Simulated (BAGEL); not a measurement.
# PBE0/6-31G(d) (density fitting with qzvpp-jkfit, spherical functions) run of C3H3NO (SMILES O=C1C=CN1)

What is the energy change on altering one bond length of C3H3NO at PBE0/6-31G* (density fitting with qzvpp-jkfit, spherical functions)? 

The calculation is run with BAGEL 1.2.2.

3 further runs of the same task are left out: 1 that didn't finish, 2 set aside as unsound or not needed.

## (1) The system as given

C3H3NO: 8 atoms, total charge 0, spin state singlet. As SMILES, `O=C1C=CN1`. The shape is that of a GFN2-xTB optimisation.

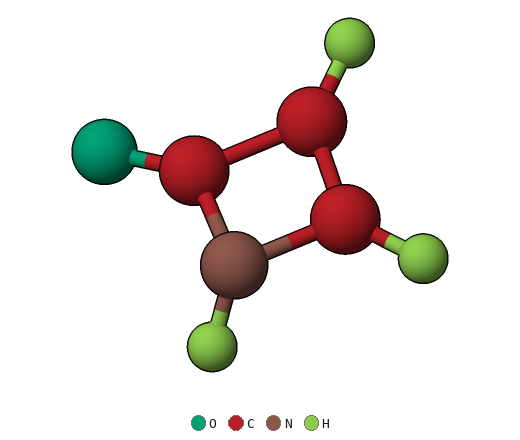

The structure, seen from a chosen angle (oxygen teal, carbon red, nitrogen brown, hydrogen green).

## (2) A single-point energy at PBE0/6-31G(d) (density fitting with qzvpp-jkfit, spherical functions)

Input file input.json:

```json
{ "bagel": [

{
  "title": "molecule",
  "basis": "6-31gs.json",
  "df_basis": "qzvpp-jkfit",
  "angstrom": "true",
  "geometry": [
    { "atom": "O", "xyz": [      -0.187540,      -1.265490,       1.764920 ] },
    { "atom": "C", "xyz": [       0.016960,      -0.610350,       0.796380 ] },
    { "atom": "C", "xyz": [       0.603380,       0.722370,       0.426760 ] },
    { "atom": "C", "xyz": [       0.059120,       0.550520,      -0.786870 ] },
    { "atom": "N", "xyz": [      -0.375830,      -0.790920,      -0.568350 ] },
    { "atom": "H", "xyz": [       1.205580,       1.451870,       0.920510 ] },
    { "atom": "H", "xyz": [      -0.052280,       1.108340,      -1.696820 ] },
    { "atom": "H", "xyz": [      -1.269390,      -1.166340,      -0.856540 ] }
  ]
},

{
  "title": "ks",
  "xc_func": "pbe0"
},

{
  "title": "print",
  "file": "orbitals.molden",
  "orbitals": "true"
}

]}
```

The basis set 6-31G* is read from a file made from the Basis Set Exchange's data (not shown).

On the command line:

```bash
BAGEL_NUM_THREADS=1 BAGEL input.json > input.out
```

The program printed:

```text
* using 1 threads per process

  ===============================================================
  ===============================================================

  *** Geometry ***

  { "atom" : "O", "xyz" : [     -0.354399,     -2.391430,      3.335215 ] },
  { "atom" : "C", "xyz" : [      0.032050,     -1.153394,      1.504940 ] },
  { "atom" : "C", "xyz" : [      1.140223,      1.365081,      0.806460 ] },
  { "atom" : "C", "xyz" : [      0.111721,      1.040332,     -1.486969 ] },
  { "atom" : "N", "xyz" : [     -0.710216,     -1.494622,     -1.074026 ] },
  { "atom" : "H", "xyz" : [      2.278216,      2.743637,      1.739512 ] },
  { "atom" : "H", "xyz" : [     -0.098795,      2.094459,     -3.206525 ] },
  { "atom" : "H", "xyz" : [     -2.398799,     -2.204063,     -1.618626 ] },

  Number of auxiliary basis functions:      433

  Since a DF basis is specified, we compute 2- and 3-index integrals:
    o Being stored without compression. Storage requirement is 0.020 GB

  Number of basis functions:       76
  Number of electrons      :       36

    * METHOD: MOLECULE                             0.19

  *** Kohn-Sham DFT ***

    * Removing 15640 points whose weight is below 1.00e-10
    * Grid points: 103608

  === Nuclear Repulsion ===
   156.4288295532

       - DIIS with orbital gradients will be used.

  === KS iteration (pbe0 / 6-31gs.json) ===
      0       -210.91557265          0.15815368           0.27
      1       -187.78932773          0.20779598           0.25
      2       -199.37104079          0.20399487           0.26
      3       -242.04112873          0.08407673           0.25
      4       -244.91416866          0.04395735           0.26
      5       -245.47015322          0.02750442           0.26
      6       -245.71519432          0.00845471           0.25
      7       -245.73925050          0.00390789           0.26
      8       -245.74159298          0.00264078           0.26
      9       -245.74398559          0.00082028           0.26
     10       -245.74425794          0.00011214           0.26
     11       -245.74426326          0.00003436           0.26
     12       -245.74426376          0.00002342           0.26
     13       -245.74426393          0.00001031           0.26
     14       -245.74426397          0.00000609           0.25
     15       -245.74426399          0.00000255           0.26
     16       -245.74426399          0.00000127           0.26
     17       -245.74426399          0.00000072           0.26
     18       -245.74426399          0.00000056           0.26
     19       -245.74426399          0.00000012           0.26
     20       -245.74426399          0.00000006           0.26
     21       -245.74426399          0.00000003           0.26
     22       -245.74426399          0.00000001           0.26
     23       -245.74426399          0.00000000           0.26
    * SCF iteration converged.

    * Permanent dipole moment:
           (    0.284741,    -0.788141,     1.025946) a.u.

    * METHOD: KS                                   6.72

    * METHOD: PRINT                                0.02

  ===============================================================
```

Run time: 7.2 s. Hardware: 1 thread of Arm Neoverse V1, shared host; peak memory 0.37 GiB.

## (3) The distorted shape, same level

Input file input.json:

```json
{ "bagel" : [

{
  "title" : "molecule",
  "basis" : "6-31gs.json",
  "df_basis" : "qzvpp-jkfit",
  "angstrom" : "true",
  "geometry" : [
    { "atom" : "O", "xyz" : [    0.259206,   -1.077794,    1.909004 ] },
    { "atom" : "C", "xyz" : [    0.463706,   -0.422654,    0.940464 ] },
    { "atom" : "C", "xyz" : [    1.050126,    0.910066,    0.570844 ] },
    { "atom" : "C", "xyz" : [    0.505866,    0.738216,   -0.642786 ] },
    { "atom" : "N", "xyz" : [    0.070916,   -0.603224,   -0.424266 ] },
    { "atom" : "H", "xyz" : [    1.652326,    1.639566,    1.064594 ] },
    { "atom" : "H", "xyz" : [    0.394466,    1.296036,   -1.552736 ] },
    { "atom" : "H", "xyz" : [   -1.269390,   -1.166340,   -0.856540 ] }
  ]
},
{
  "title" : "ks",
  "xc_func" : "pbe0"
},
{
  "title" : "print",
  "file" : "orbitals.molden",
  "orbitals" : "true"
}

]}
```

The basis set 6-31G* is read from a file made from the Basis Set Exchange's data (not shown).

On the command line:

```bash
BAGEL_NUM_THREADS=1 BAGEL input.json > input.out
```

The program printed:

```text
* using 1 threads per process

  ===============================================================
  ===============================================================

  *** Geometry ***

  { "atom" : "O", "xyz" : [      0.489828,     -2.036735,      3.607495 ] },
  { "atom" : "C", "xyz" : [      0.876277,     -0.798700,      1.777219 ] },
  { "atom" : "C", "xyz" : [      1.984451,      1.719775,      1.078739 ] },
  { "atom" : "C", "xyz" : [      0.955948,      1.395026,     -1.214689 ] },
  { "atom" : "N", "xyz" : [      0.134012,     -1.139928,     -0.801747 ] },
  { "atom" : "H", "xyz" : [      3.122444,      3.098331,      2.011791 ] },
  { "atom" : "H", "xyz" : [      0.745433,      2.449153,     -2.934246 ] },
  { "atom" : "H", "xyz" : [     -2.398799,     -2.204063,     -1.618626 ] },

  Number of auxiliary basis functions:      433

  Since a DF basis is specified, we compute 2- and 3-index integrals:
    o Being stored without compression. Storage requirement is 0.020 GB

  Number of basis functions:       76
  Number of electrons      :       36

    * METHOD: MOLECULE                             0.19

  *** Kohn-Sham DFT ***

    * Removing 15099 points whose weight is below 1.00e-10
    * Grid points: 104149

  === Nuclear Repulsion ===
   154.3789270305

       - DIIS with orbital gradients will be used.

  === KS iteration (pbe0 / 6-31gs.json) ===
      0       -210.81138781          0.15668978           0.27
      1       -187.56347678          0.20385109           0.26
      2       -199.30409303          0.19242268           0.26
      3       -242.04782527          0.07821858           0.26
      4       -243.83479681          0.05905310           0.26
      5       -245.47489366          0.02181733           0.26
      6       -245.50608078          0.01979028           0.25
      7       -245.66084494          0.00292228           0.26
      8       -245.66296045          0.00179017           0.25
      9       -245.66407915          0.00043175           0.26
     10       -245.66412682          0.00018162           0.26
     11       -245.66414008          0.00008306           0.26
     12       -245.66414246          0.00003858           0.26
     13       -245.66414298          0.00001796           0.26
     14       -245.66414312          0.00000629           0.26
     15       -245.66414313          0.00000218           0.26
     16       -245.66414314          0.00000116           0.25
     17       -245.66414314          0.00000052           0.25
     18       -245.66414314          0.00000024           0.26
     19       -245.66414314          0.00000012           0.26
     20       -245.66414314          0.00000006           0.26
     21       -245.66414314          0.00000002           0.25
     22       -245.66414314          0.00000000           0.26
    * SCF iteration converged.

    * Permanent dipole moment:
           (    0.194056,    -0.911889,     0.940016) a.u.

    * METHOD: KS                                   6.44

    * METHOD: PRINT                                0.02

  ===============================================================
```

It took 6.9 s on 1 thread of Arm Neoverse V1, shared host; peak memory 0.37 GiB.

## (4) Summary of results

At PBE0/6-31G* (density fitting with qzvpp-jkfit, spherical functions):

| quantity | value |
| --- | --- |
| first shape: total energy | -245.74426 Eh |
| first shape: dipole moment | 3.37 D |
| first shape: HOMO energy | -6.48 eV |
| first shape: LUMO energy | -1.17 eV |
| first shape: HOMO–LUMO gap | 5.31 eV |
| distorted shape: total energy | -245.66414 Eh |
| distorted shape: dipole moment | 3.37 D |
| distorted shape: HOMO energy | -6.46 eV |
| distorted shape: LUMO energy | -1.32 eV |
| distorted shape: HOMO–LUMO gap | 5.14 eV |
| energy change with the N5–H8 bond stretched from 1.011 to 1.517 Å | 2.180 eV |

What this shows: With the N5–H8 bond stretched from 1.011 to 1.517 Å the energy rises by 2.18 eV (50 kcal/mol). The first shape isn't relaxed at this level, so the change isn't measured from a minimum.
